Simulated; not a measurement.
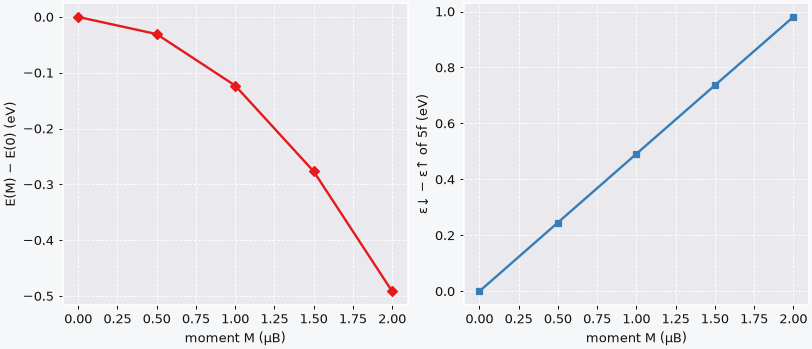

For Pa in [Rn] 5f2 6d1 7s2, the spin moment of the 5f shell is fixed at a series of values. All numbers are computed, not measured: scalar-relativistic Kohn-Sham, PBEsol, spin-polarised, spherical densities, finite nucleus (the in-house radial solver). The plot shows the energy and the exchange splitting.

What is the spin-polarisation energy, and which exchange integral follows?

The energy falls with the moment, to −0.492 eV at M = 2 μB, the largest moment run, in line with Hund's first rule (at fractional spins the functional's fractional-spin error adds to the fall). A fit E = −I M²/4 gives an exchange integral I of about 0.49 eV, and the exchange splitting grows nearly in proportion to M, to 0.981 eV (0.49 eV per μB).

Run times: 5 timed runs behind this took 0.45 to 0.46 s of wall time each (median 0.45 s), on one thread (processor not recorded).
